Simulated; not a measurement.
BH₃Cl: several calculations on one system

Part 1: Relaxation

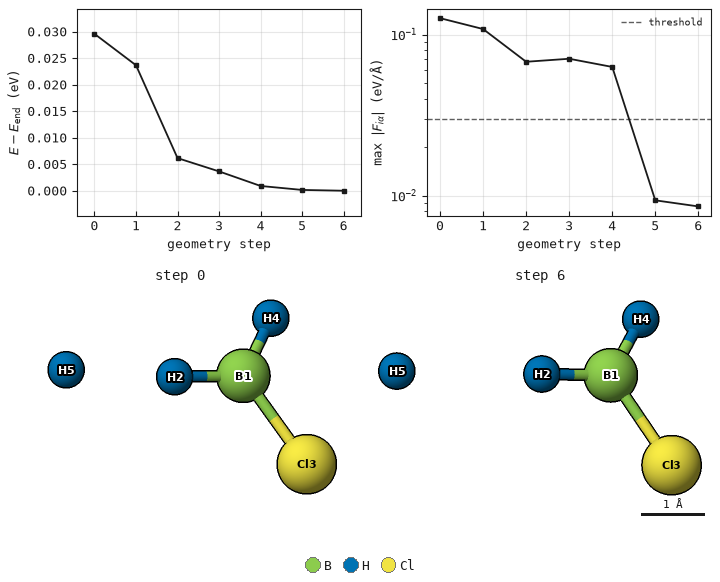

First and last geometry of a relaxation of BH$_{3}$Cl (multiplicity 2), with the history of the run. Style: ball-and-stick. Shown at a tilt.

The run was meant to prepare an end point of a later path (reaction) calculation, from a guessed geometry; whether the relaxed structure still is that end point isn't judged here.

Theory: UKS B3LYP-D4/6-31G*. Settings: collinear spin; force threshold 0.03 eV/Å; at most 50 steps.

What do the curves and the structures tell?

It converged. The energy falls by 0.030 eV in 6 geometry steps. Largest force component: 0.13 eV/Å at the start, 0.0086 eV/Å at the end. The atom that moves furthest after the best rigid fit is H5 (0.51 Å). Largest moves by element: H 0.51 Å, B 0.13 Å, Cl 0.08 Å.

Part 2: Relaxation

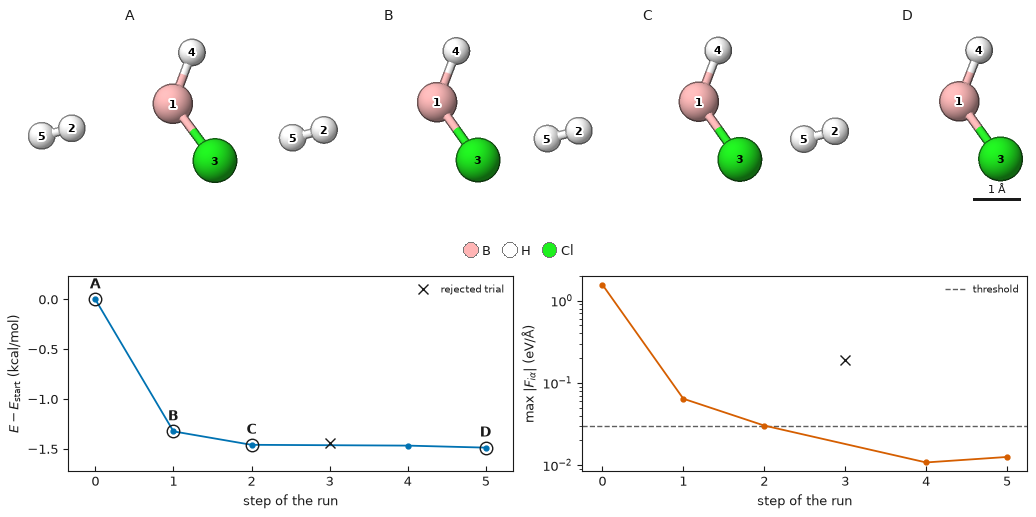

Frames of a relaxation of BH$_{3}$Cl (multiplicity 2), marked on the history of the run. The picture is a ball-and-stick view, seen at a tilt.

The run was meant to prepare an end point of a later path (reaction) calculation, from a guessed geometry; whether the relaxed structure still is that end point isn't judged here.

All numbers below come from an electronic-structure code, UKS B3LYP-D4/6-31G*. Settings: collinear spin; force threshold 0.03 eV/Å; at most 50 steps.

What happens along the run?

Answer. Over 4 accepted moves (5 points after the start) the energy falls by 1.49 kcal/mol. Largest force component: 1.6 eV/Å at the start, 0.013 eV/Å at the end. The line search rejected the trial step at point 3 of the run, counted from 0. The atom that moves furthest after the best rigid fit is H5 (0.35 Å). Largest moves by element: H 0.35 Å, B 0.23 Å, Cl 0.20 Å. Among the contacts that change: H2–H5 0.712 → 0.745 Å. From step 0 to 1: H5 moves most (0.19 Å), energy −1.32 kcal/mol. From step 1 to 2: H atoms move most (0.10 Å), energy −0.13 kcal/mol. From step 2 to 5: H atoms move most (0.06 Å), energy −0.03 kcal/mol.

Limits of the set-up: the start holds two separate molecules, 2.4 Å apart at their closest, whose relative position is a soft coordinate.

Part 3: Path

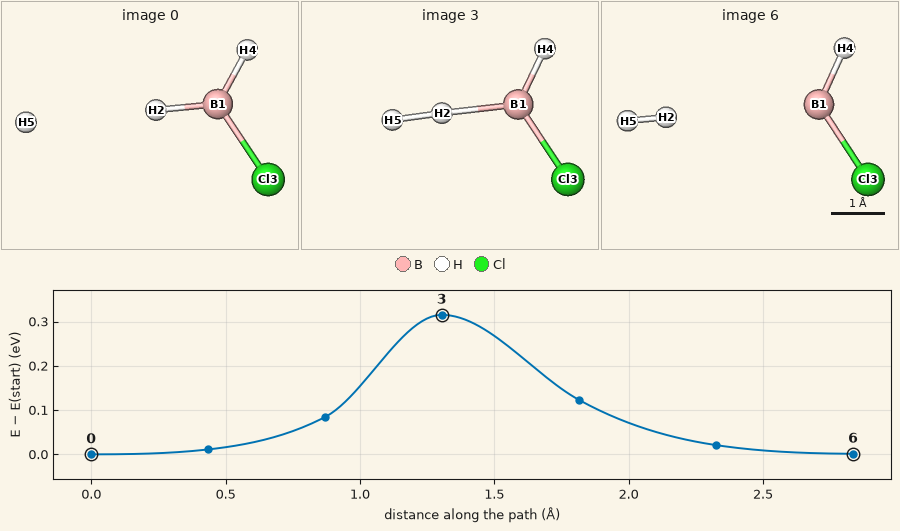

NEB run on BH3Cl (multiplicity 2), made up at the start of BH₂Cl and H. Images are numbered from 0 (start) to 6 (end). A ball-and-stick model, seen face on.

These are results of UKS B3LYP-D4/6-31G* in the program, not measurements. Set-up: 5 movable images; climbing image; force threshold 0.03 eV/Å; iteration limit 60; starting path through a guess of the saddle point.

Q: Describe the mechanism and the energy profile.

A: The barrier is about 0.32 eV in both directions, with image 3 at the top; the ends have nearly the same energy. A hydrogen atom shifts from one atom to another. Breaking: B1–H2 (1.19 → 1.47 at the top → 2.94 Å). Forming: H2–H5 (2.51 → 0.96 at the top → 0.74 Å). The band converged in 10 iterations. The largest component of the band force went from 2.3 to 0.015 eV/Å. The climbing image converged on the top of the path. Its vibrational analysis gives 2 imaginary modes over 30i cm⁻¹, so it isn't confirmed as a transition state.

Limits of the set-up: the start holds two separate molecules, 2.5 Å apart at their closest, whose relative position is a soft coordinate.

Wall times: B3LYP-D4/6-31G* relaxation (2 runs, 5 atoms), 4.4 to 5.4 s each; B3LYP-D4/6-31G* vibrational analysis, 13 s; B3LYP-D4/6-31G* path search (5 atoms), 34 s. They ran on one thread of Intel Xeon 6975P-C (Granite Rapids). Launch command: `dft run input.yaml --threads 1 --pin off --max-ram 2048MiB --backend cpu --events-out ev --progress --plain --runs-dir out`. This isn't a like-for-like benchmark. The hosts were shared, and the program was a development build.
